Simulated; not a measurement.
# MoS2 monolayer (2H): phonons and vibrational spectra

Task: relax MoS2 monolayer (2H), then find its harmonic phonons.

Calculated with an electronic-structure code; DFT PBEsol, scalar-relativistic, plane waves, PAW; PAW set soft_1.

**1. The structure**

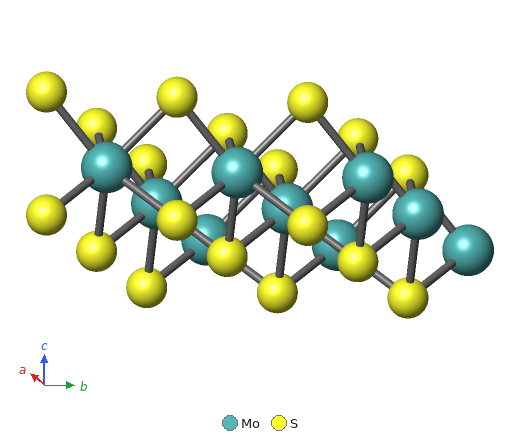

The cell as given, from a free direction (molybdenum teal, sulfur yellow). 3×3×1 cells are drawn.

The cell holds 3 atoms: 1 Mo and 2 S. Its edges and angles: a = 3.170 Å, b = 3.170 Å, c = 20.000 Å, α = 90.0°, β = 90.0°, γ = 120.0°. It derives from MoS2. Vacuum lies along c.

**2. Relaxation**

Harmonic phonons are second derivatives at a point where the forces vanish, and they are wanted at zero stress, so atoms and cell are relaxed first.

The program solves this slab on a cell height of its own, 30.0 Å, in place of the one typed.

Contents of input.yaml:

```yaml
crystal:
  lattice:
    - [3.17, 0.0, 0.0]
    - [-1.585, 2.7453, 0.0]
    - [0.0, 0.0, 20.0]
  atoms:
    - { symbol: Mo, position: [0.333333, 0.666667, 0.5] }
    - { symbol: S, position: [0.666667, 0.333333, 0.5775] }
    - { symbol: S, position: [0.666667, 0.333333, 0.4225] }
  periodic: [true, true, false]
kpoints:
  mp_grid: { grid: [12, 12, 1] }
hamiltonian:
  xc: pbesol
  pseudopotentials: { kind: paw, paw: { folder: soft_1 }, xc_functional: pbe }
scf:
  occupations: { method: gaussian, width: 0.02 }
output:
  forces: true
  stress: true
  eigenvalues: true
  write_density: true
  write_potential: true
  elf: true
  volumetric_format: npy
relax:
  adjacent_minimum: "off"
  f_tol: 0.005
  max_steps: 80
  cell: { stress_2d_tol: 0.02 }
```

Started as:

```bash
dft run input.yaml --threads 8 --pin off --max-ram 16384MiB --backend cpu --events-out ev --progress --plain --runs-dir out
```

Numbers of over 12 decimals in the logs are rounded to 6 here.

The program printed:

```text
Warning: crystal.periodic: the lattice vector that does not repeat stood 0.000° off the slab's normal, 20.000 Å along it as the deck builds it. The run solves the slab on a vector along the normal, 30.000 Å long, with every atom where it was (on the deck's vector they left 16.90 Å outside them, and the widest stretch free of ions among them is 1.55 Å). A fractional position that the run reports is one of the run's ce [...]
Warning: the atoms were moved onto the symmetric positions of the space group found under crystal.symmetry.tolerance 1.0e-5 (fractional; no operation is sought that the atoms, as they stand in a round, miss by more than twice it, and no atom is moved by as much as it), and the run uses the moved positions. Before a round's move an operation carried an atom to 4.23e-6 Å from where it should land, the largest such dist [...]
crystal.periodic: the lattice vector that does not repeat stood 0.000° off the slab's normal, 20.000 Å along it as the deck builds it. The run solves the slab on a vector along the normal, 30.000 Å long, with every atom where it was (on the deck's vector they left 16.90 Å outside them, and the widest stretch free of ions among them is 1.55 Å). A fractional position that the run reports is one of the run's cell, which [...]
Engine: dft, aarch64-unknown-linux-gnu
Pseudopotentials: kind: paw
Pseudopotential: Mo, paw, valence charge 14, recommended cutoff 420 eV (normal), soft_1/Mo.paw
Pseudopotential: S, paw, valence charge 6, recommended cutoff 420 eV (normal), soft_1/S.paw
Functional definition: PBEsol
  exchange = pbesol_x
  correlation = pbesol_c
Crystal: 3 atoms, lattice volume = 261.078 Å³
Basis set: ecut = 420 eV, 5057 PW (Γ), exchange–correlation on 48×48×432 points (8 copies of the dense FFT grid, shifted against one another)
Bands: 17, of which v1, the nominal top of the filled ones, is band 13 counted from 1 (12 counted from 0)
Symmetry: 12 space group operations
Space group: P-6m2 (ITA 187), of the structure as read, at distance tolerance 6.4e-5 Å
k-points: 19 of 144 (time reversal used)
Non-local potential: Mo, projectors of the file, l = 0: 3, l = 1: 2, l = 2: 2, l = 3: 1
Non-local potential: S, projectors of the file, l = 0: 2, l = 1: 2, l = 2: 1
PAW form: soft (Blöchl's): semilocal exchange-correlation on the pseudo side does not see the compensation charge
PAW frozen core: Mo, regenerated for the run's functional, and the local potential with it (the file was generated under x = pbe(κ = 0.804, μ = 0.219515), c = pbe(β = 0.066725))
PAW frozen core: S, regenerated for the run's functional, and the local potential with it (the file was generated under x = pbe(κ = 0.804, μ = 0.219515), c = pbe(β = 0.066725))
PAW one-centre angular grid: Mo, 590 points (default); XC on 64 Gauss nodes
PAW one-centre angular grid: S, 110 points (default); XC on 64 Gauss nodes
Initial density: superposition of atomic densities (neutral atoms: chi_scale 0, normalization atom)
Initial wavefunctions: pseudopotential atomic-orbital guess
Functional: x = pbesol(κ = 0.804, μ = 0.123457), c = pbesol(β = 0.046)
SCF iter   1: F=—  HF=-6671.634193 eV  |F-HF|=—  |Δ(HF+E_count)|=         —  Δρ=3.96e-2  dr2=6.10e0  ethr=3.10e-3  ⟨swp⟩=18.7  Hψ=3799  notcnv=0
preconditioner: auto → none  [insulator: Δε(μ)=1.856 eV  Ē_g=8.953 eV  σ=0.020 eV  W_gap=1.00  n_scr=16 (ndim 8)  ℏωp=9.8 eV  f_vac=0.759  D(μ)=0.00/eV (n_scr^D=0)  ε∞_Penn≈2.2]
SCF iter   2: F=—  HF=-6672.853836 eV  |F-HF|=—  |Δ(HF+E_count)|=    1.22e0  Δρ=5.36e-2  dr2=2.09e1  ethr=3.10e-3  ⟨swp⟩=5.6  Hψ=1313  notcnv=0  recentre
SCF iter   3: F=—  HF=-6670.479502 eV  |F-HF|=—  |Δ(HF+E_count)|=    2.37e0  Δρ=2.00e-2  dr2=1.60e0  ethr=3.10e-3  ⟨swp⟩=5.5  Hψ=1166  notcnv=0
SCF iter   4: F=—  HF=-6670.173860 eV  |F-HF|=—  |Δ(HF+E_count)|=   3.06e-1  Δρ=5.25e-3  dr2=3.21e-2  ethr=3.10e-3  ⟨swp⟩=4.1  Hψ=920  notcnv=0
SCF iter   5: F=—  HF=-6670.167533 eV  |F-HF|=—  |Δ(HF+E_count)|=   6.33e-3  Δρ=1.26e-3  dr2=7.18e-3  ethr=1.24e-4  ⟨swp⟩=3.8  Hψ=862  notcnv=0
SCF iter   6: F=—  HF=-6670.166230 eV  |F-HF|=—  |Δ(HF+E_count)|=   1.30e-3  Δρ=1.16e-4  dr2=1.63e-5  ethr=2.76e-5  ⟨swp⟩=3.8  Hψ=779  notcnv=0
SCF iter   7: F=—  HF=-6670.166237 eV  |F-HF|=—  |Δ(HF+E_count)|=   6.90e-6  Δρ=2.74e-5  dr2=9.55e-7  ethr=6.25e-8  ⟨swp⟩=4.3  Hψ=903  notcnv=0
SCF iter   8: F=—  HF=-6670.166237 eV  |F-HF|=—  |Δ(HF+E_count)|=   4.58e-9  Δρ=8.02e-6  dr2=1.13e-7  ethr=3.85e-10  ⟨swp⟩=21.7  Hψ=4177  notcnv=0
SCF iter   9: F=-6670.166237 eV  HF=-6670.166237 eV  |F-HF|=5.18e-10  |Δ(HF+E_count)|=   1.33e-8  Δρ=9.16e-7  dr2=1.79e-9  ethr=3.85e-10  ⟨swp⟩=13.4  Hψ=2738  notcnv=0
SCF 1 converged in 9 iterations: F = -6670.166237 eV  dr2 = 1.79e-9
  greatest PAW one-centre occupation: 0.999 electrons in one spin orbital (limit 2), on the Mo atom at site 0 (counted from 0), in its partial waves of l = 0
relax step   1: F+E_penalty+E_count = -6670.16623727 eV  Δ(F+E_penalty+E_count) = +0.000e0 eV  max|allowed force component| = 3.176e-2 eV/Å  Δτ_max = 0.0000 Å  P = -1.635 N/m  Ω = 261.078 Å³  fix = [c, alpha, beta]  reactions: c -0.000 N/m  (9 SCF iters, dr2 threshold 1.00e-7 eV, accepted)
Crystal: 3 atoms, lattice volume = 254.526 Å³
Basis set: ecut = 420 eV, 4925 PW (Γ), exchange–correlation on 48×48×432 points (8 copies of the dense FFT grid, shifted against one another)
Initial density: handed on by an earlier stage of this run
Initial wavefunctions: those handed on with the density
iter 1 solved again at ethr=1.40e-5 eV; its pass at ethr=3.10e-3 eV (dr2=3.65e-3 eV) is discarded
SCF iter   1: F=—  HF=-6670.173764 eV  |F-HF|=—  |Δ(HF+E_count)|=         —  Δρ=9.52e-4  dr2=4.26e-3  ethr=1.40e-5  ⟨swp⟩=4.4  Hψ=3765  notcnv=0
preconditioner: auto → none  [insulator: Δε(μ)=1.865 eV  Ē_g=8.217 eV  σ=0.020 eV  W_gap=1.00  n_scr=16 (ndim 8)  ℏωp=9.9 eV  f_vac=0.765  D(μ)=0.00/eV (n_scr^D=0)  ε∞_Penn≈2.4]
SCF iter   2: F=—  HF=-6670.173538 eV  |F-HF|=—  |Δ(HF+E_count)|=   2.26e-4  Δρ=8.65e-4  dr2=6.51e-3  ethr=1.40e-5  ⟨swp⟩=3.9  Hψ=780  notcnv=0
SCF iter   3: F=—  HF=-6670.172934 eV  |F-HF|=—  |Δ(HF+E_count)|=   6.04e-4  Δρ=5.72e-4  dr2=2.17e-3  ethr=1.40e-5  ⟨swp⟩=3.5  Hψ=712  notcnv=0
SCF iter   4: F=—  HF=-6670.172652 eV  |F-HF|=—  |Δ(HF+E_count)|=   2.82e-4  Δρ=2.74e-4  dr2=3.48e-4  ethr=8.36e-6  ⟨swp⟩=1.5  Hψ=360  notcnv=0
SCF iter   5: F=—  HF=-6670.172636 eV  |F-HF|=—  |Δ(HF+E_count)|=   1.60e-5  Δρ=5.90e-5  dr2=2.08e-5  ethr=1.34e-6  ⟨swp⟩=3.2  Hψ=585  notcnv=0
SCF iter   6: F=—  HF=-6670.172628 eV  |F-HF|=—  |Δ(HF+E_count)|=   7.51e-6  Δρ=3.80e-5  dr2=8.10e-6  ethr=8.00e-8  ⟨swp⟩=3.0  Hψ=596  notcnv=0
SCF iter   7: F=—  HF=-6670.172627 eV  |F-HF|=—  |Δ(HF+E_count)|=   1.01e-6  Δρ=1.07e-5  dr2=7.57e-7  ethr=3.11e-8  ⟨swp⟩=2.8  Hψ=591  notcnv=0
SCF iter   8: F=-6670.172627 eV  HF=-6670.172627 eV  |F-HF|=2.68e-8  |Δ(HF+E_count)|=   1.26e-7  Δρ=5.94e-6  dr2=4.31e-8  ethr=1.15e-9  ⟨swp⟩=20.1  Hψ=3887  notcnv=0
SCF 2 converged in 8 iterations: F = -6670.172627 eV  dr2 = 4.31e-8
relax step   2: F+E_penalty+E_count = -6670.17262697 eV  Δ(F+E_penalty+E_count) = -6.390e-3 eV  max|allowed force component| = 1.264e-1 eV/Å  Δτ_max = 0.0186 Å  P = +0.337 N/m  Ω = 254.526 Å³  energy of the carried Pulay correction = +2.554e-4 eV  fix = [c, alpha, beta]  reactions: c +0.000 N/m  (8 SCF iters, dr2 threshold 3.00e-7 eV, accepted)
Crystal: 3 atoms, lattice volume = 256.227 Å³
Basis set: ecut = 420 eV, 4961 PW (Γ), exchange–correlation on 48×48×432 points (8 copies of the dense FFT grid, shifted against one another)
iter 1 solved again at ethr=1.75e-6 eV; its pass at ethr=3.10e-3 eV (dr2=4.56e-4 eV) is discarded
SCF iter   1: F=—  HF=-6670.174561 eV  |F-HF|=—  |Δ(HF+E_count)|=         —  Δρ=4.55e-4  dr2=4.99e-4  ethr=1.75e-6  ⟨swp⟩=4.7  Hψ=3505  notcnv=0
preconditioner: auto → none  [insulator: Δε(μ)=1.800 eV  Ē_g=8.215 eV  σ=0.020 eV  W_gap=1.00  n_scr=16 (ndim 8)  ℏωp=9.8 eV  f_vac=0.767  D(μ)=0.00/eV (n_scr^D=0)  ε∞_Penn≈2.4]
SCF iter   2: F=—  HF=-6670.174444 eV  |F-HF|=—  |Δ(HF+E_count)|=   1.16e-4  Δρ=2.32e-4  dr2=1.87e-4  ethr=1.75e-6  ⟨swp⟩=3.2  Hψ=622  notcnv=0
SCF iter   3: F=—  HF=-6670.174470 eV  |F-HF|=—  |Δ(HF+E_count)|=   2.52e-5  Δρ=2.49e-4  dr2=4.45e-4  ethr=7.20e-7  ⟨swp⟩=3.8  Hψ=764  notcnv=0
SCF iter   4: F=—  HF=-6670.174410 eV  |F-HF|=—  |Δ(HF+E_count)|=   6.00e-5  Δρ=6.04e-5  dr2=1.28e-5  ethr=7.20e-7  ⟨swp⟩=2.5  Hψ=492  notcnv=0
SCF iter   5: F=—  HF=-6670.174408 eV  |F-HF|=—  |Δ(HF+E_count)|=   1.19e-6  Δρ=1.37e-5  dr2=3.15e-7  ethr=1.15e-9  ⟨swp⟩=19.4  Hψ=4491  notcnv=0
SCF iter   6: F=-6670.174408 eV  HF=-6670.174408 eV  |F-HF|=2.66e-8  |Δ(HF+E_count)|=   1.43e-8  Δρ=2.73e-6  dr2=3.25e-8  ethr=1.15e-9  ⟨swp⟩=14.5  Hψ=2989  notcnv=0
SCF 3 converged in 6 iterations: F = -6670.174408 eV  dr2 = 3.25e-8
relax step   3: F+E_penalty+E_count = -6670.17440841 eV  Δ(F+E_penalty+E_count) = -1.781e-3 eV  max|allowed force component| = 3.257e-2 eV/Å  Δτ_max = 0.0118 Å  P = +0.078 N/m  Ω = 256.227 Å³  energy of the carried Pulay correction = +1.884e-4 eV  fix = [c, alpha, beta]  reactions: c +0.000 N/m  (6 SCF iters, dr2 threshold 3.00e-7 eV, accepted)
[...]
relax step   4: F+E_penalty+E_count = -6670.17446200 eV  Δ(F+E_penalty+E_count) = -5.359e-5 eV  max|allowed force component| = 6.866e-5 eV/Å  Δτ_max = 0.0016 Å  P = +0.001 N/m  Ω = 256.258 Å³  energy of the carried Pulay correction = +1.872e-4 eV  fix = [c, alpha, beta]  reactions: c +0.000 N/m  (5 SCF iters, dr2 threshold 6.63e-8 eV, accepted)
Initial wavefunctions: pseudopotential atomic-orbital guess (no wavefunctions were taken with the density)
iter 1 solved again at ethr=4.53e-7 eV; its pass at ethr=3.10e-3 eV (dr2=1.18e-4 eV) is discarded
SCF iter   1: F=—  HF=-6670.174282 eV  |F-HF|=—  |Δ(HF+E_count)|=         —  Δρ=1.01e-5  dr2=5.48e-8  ethr=4.53e-7  ⟨swp⟩=6.4  Hψ=5367  notcnv=0
eigensolver tolerance schedule: the retry pair's looser diagonalisation over-reported the residual by 2147.27 of it (diagonalisation noise at 0.46 of the residual, at the tolerance the schedule requests for it); recorded, not acted on — ethr = c·dr2/N_el stays at c = 1.0e-1
preconditioner: auto → none  [insulator: Δε(μ)=1.806 eV  Ē_g=8.212 eV  σ=0.020 eV  W_gap=1.00  n_scr=16 (ndim 8)  ℏωp=9.8 eV  f_vac=0.767  D(μ)=0.00/eV (n_scr^D=0)  ε∞_Penn≈2.4]
SCF iter   2: F=—  HF=-6670.174277 eV  |F-HF|=—  |Δ(HF+E_count)|=   5.10e-6  Δρ=5.56e-6  dr2=9.28e-8  ethr=2.11e-10  ⟨swp⟩=5.7  Hψ=1151  notcnv=0
SCF iter   3: F=—  HF=-6670.174277 eV  |F-HF|=—  |Δ(HF+E_count)|=   5.96e-9  Δρ=4.66e-6  dr2=7.22e-8  ethr=2.11e-10  ⟨swp⟩=3.4  Hψ=621  notcnv=0
SCF iter   4: F=—  HF=-6670.174277 eV  |F-HF|=—  |Δ(HF+E_count)|=   2.34e-9  Δρ=2.20e-6  dr2=7.90e-9  ethr=2.11e-10  ⟨swp⟩=1.8  Hψ=350  notcnv=0
SCF iter   5: F=—  HF=-6670.174277 eV  |F-HF|=—  |Δ(HF+E_count)|=   3.25e-9  Δρ=5.99e-7  dr2=7.93e-10  ethr=3.04e-11  ⟨swp⟩=3.2  Hψ=592  notcnv=0
SCF iter   6: F=—  HF=-6670.174277 eV  |F-HF|=—  |Δ(HF+E_count)|=  1.37e-10  Δρ=1.36e-7  dr2=9.76e-11  ethr=3.05e-12  ⟨swp⟩=3.1  Hψ=686  notcnv=0
SCF iter   7: F=—  HF=-6670.174277 eV  |F-HF|=—  |Δ(HF+E_count)|=  1.55e-11  Δρ=3.18e-8  dr2=3.99e-12  ethr=1.00e-12  ⟨swp⟩=11.3  Hψ=2700  notcnv=0
SCF iter   8: F=-6670.174277 eV  HF=-6670.174277 eV  |F-HF|=1.18e-11  |Δ(HF+E_count)|=  6.37e-12  Δρ=8.81e-9  dr2=2.57e-13  ethr=1.00e-12  ⟨swp⟩=7.9  Hψ=1694  notcnv=0
SCF 5 converged in 8 iterations: F = -6670.174277 eV  dr2 = 2.57e-13
relax step   5: F+E_penalty+E_count = -6670.17427676 eV  Δ(F+E_penalty+E_count) = +1.852e-4 eV  max|allowed force component| = 3.282e-5 eV/Å  Δτ_max = 0.0000 Å  P = +0.000 N/m  Ω = 256.258 Å³  fix = [c, alpha, beta]  reactions: c +0.000 N/m  stress off target by 7.69e-5 N/m on what of the cell is left free  SCF on the basis re-selected at this cell (its energy is not comparable with the rows above)  (8 SCF iters)
basis re-selected at this cell: Δ(F+E_penalty+E_count) = +1.852e-4 eV, ΔP = -0.001 N/m vs the last step (what re-selecting the basis moved, of the pressure what is left beyond the Pulay correction that the steps carried, after the strain that the cell walked since its last selection, with what the two solves' SCF thresholds leave and, on support functions, any second-order correction that the steps lacked; it is no m [...]
SCF converged after 8 iterations
Free energy (F): -6670.174277 eV
Harris-Foulkes:  -6670.174277 eV  (|F-HF|=1.18e-11)
Internal energy: -6670.174277 eV  (E = F + TS)
E sigma→0 (E₀):  -6670.174277 eV
Fermi energy:    -5.065393 eV
--- Per-component energies (eV) ---
  E_band       = -576.720158
  E_kinetic    = 634.928675
  E_local      = -45286.619614  (includes V_loc(G=0)·N_el)
  E_nonlocal   = 219.087810
  E_hartree    = 22210.506579
  E_xc         = -351.935286
  E_vxc        = -385.283882  (∫ρ·V_xc dr)
  E_paw        = -4338.633642  (= ΣΔE_a)
  E_vpaw       = -179.846317  (= ΣTr[D̂ρ^β])
  E_aug_tail   = 0.000040  (compensation charges beyond the density's cutoff)
  E_ewald      = 20242.157962
  E_core_change = 0.333199  (= ΣΔE_core)
  E_smearing   = -0.000000  (= −TS)
  E_closure    = -0.000000  (closes the sum)
  Σ components = -6670.174277   (vs F -6670.174277, Δ=0.00e0)
--- Forces (eV/Å), atoms counted from 1 ---
  atom   1  Mo     0.00000000     0.00000000     0.00000000
  atom   2  S      0.00000000    -0.00000000     0.00003282
  atom   3  S      0.00000000    -0.00000000    -0.00003282
  max |Σ_I F_I| component: 1.41e-16 eV/Å
--- 2D stress c σ (N/m, compression-positive) ---
        0.000077       0.000000      -0.000000
        0.000000       0.000077       0.000000
       -0.000000       0.000000       0.000000
  P = ½ c Tr σ = 0.0001 N/m
--- Band table (eV; the first three rows and the last of 19) ---
  k-point 0: bands = [... 9 lower, -7.8155, -7.4266, -7.4266, -6.0406, -3.0716, -3.0716, -2.7952, -2.7952]
  k-point 1: bands = [... 9 lower, -8.2923, -7.5995, -7.1148, -6.0836, -3.2190, -3.1071, -2.9207, -2.8820]
  k-point 2: bands = [... 9 lower, -8.1506, -8.0049, -7.0302, -6.3012, -3.6041, -3.2856, -3.2095, -2.4509]
  k-point 18: bands = [... 9 lower, -9.5309, -8.9136, -8.1442, -5.9686, -4.1622, -2.9125, -2.2536, -0.8395]
--- Relaxed structure (4 steps of the walk, 4 accepted, 1 SCFs on fresh bases) ---
  F+E_penalty+E_count = -6670.17427676 eV   max|allowed force component| = 3.282e-5 eV/Å   (the final SCF, on the basis selected at the relaxed cell)
  cell:  # Å, volume = 256.2580 Å³
    - [3.140601, 0.0, 0]
    - [-1.570301, 2.719840, 0]
    - [0, 0, 30.0]
  atoms:
    - { symbol: Mo, position: [0.333333, 0.666667, 0.333333] }
    - { symbol: S, position: [0.666667, 0.333333, 0.385281] }
    - { symbol: S, position: [0.666667, 0.333333, 0.281386] }
```

Elapsed: 16 s, on 8 threads of Arm Neoverse N1, shared host; peak memory 0.65 GiB; 1.9 min of CPU time.

Step by step:

| step | energy less that of the first step (eV) | largest force component (eV/Å) | volume (Å³) |
| --- | --- | --- | --- |
| 1 | 0.0000 | 0.0318 | 261.08 |
| 2 | -0.0064 | 0.1264 | 254.53 |
| 3 | -0.0082 | 0.0326 | 256.23 |
| 4 | -0.0082 | 0.0001 | 256.26 |
| 5* | -0.0080 | 0.0000 | 256.26 |

Relaxation steps marked * repeat the geometry before them on a plane-wave basis chosen anew for their cell, so energy and pressure can jump there.

Forces are held to the 12 operations that the run works with; a distortion that breaks them can't arise in this run.

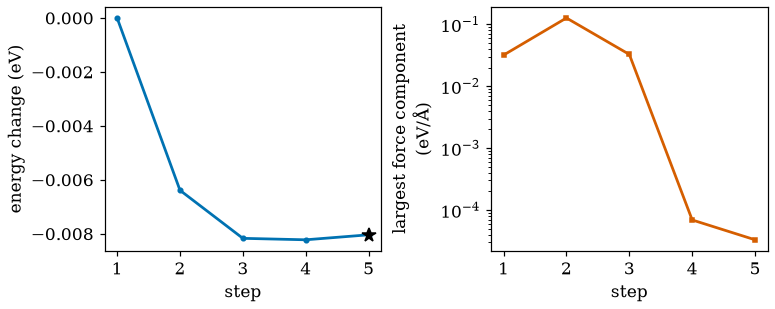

Energy and largest force along the relaxation. Stars mark steps on a basis chosen anew.

| cell as run | before | after | change |
| --- | --- | --- | --- |
| a (Å) | 3.170 | 3.141 | -0.9 % |
| b (Å) | 3.170 | 3.141 | -0.9 % |

The relaxed structure:

```xyz
3
Lattice="3.1406 0.0000 0.0000 -1.5703 2.7198 0.0000 0.0000 0.0000 30.0000" Properties=species:S:1:pos:R:3
Mo    0.0000    1.8132   10.0000
S     1.5703    0.9066   11.5584
S     1.5703    0.9066    8.4416
```

Numbers from this step:

```yaml
gap_on_the_k_mesh: 1.806 eV
direct_gap_on_mesh: 1.806 eV
area_per_atom: 2.847 Å²
```

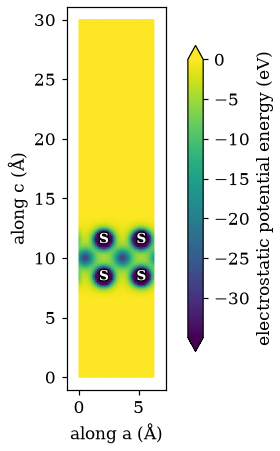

Electrostatic potential energy in the ac plane at fractional y = 0.333, with atoms of S within 0.2 Å of it. With pseudopotentials it is smooth inside the atoms' cores, unlike the true potential.

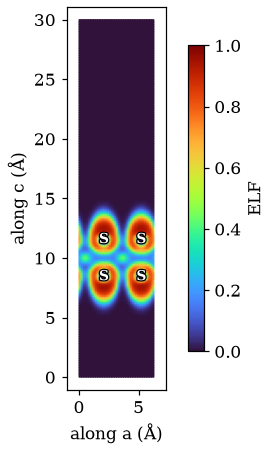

ELF in the ac plane at fractional y = 0.333, with atoms of S within 0.2 Å of it. It is the smooth field of the valence electrons, not physical close to the nuclei.

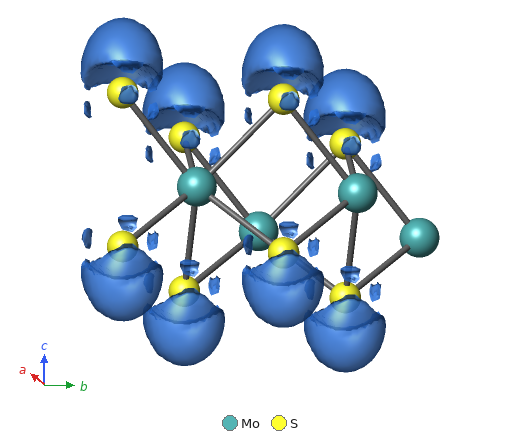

Surface of ELF = 0.85. 2×2×1 cells are drawn.

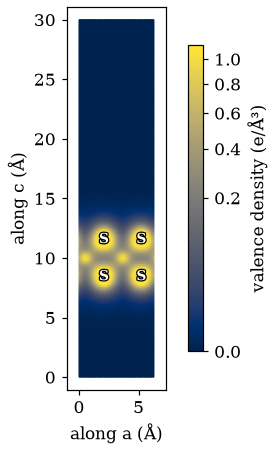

Valence density in the ac plane at fractional y = 0.333, with atoms of S within 0.2 Å of it. It is the smooth field of the valence electrons, not physical close to the nuclei. The colour scale is stretched toward low values.

(Continued in part 2 of 3.)

[Logs are printed without paths, hosts, clocks, repeated set-up lines and the standing remarks that a program may print on its own settings, such as how far it seeks lower states.]

[Hosts, paths, dates, database ids (printed as entryN), source tags and the programs' standing remarks are cut or masked in the printed files.]
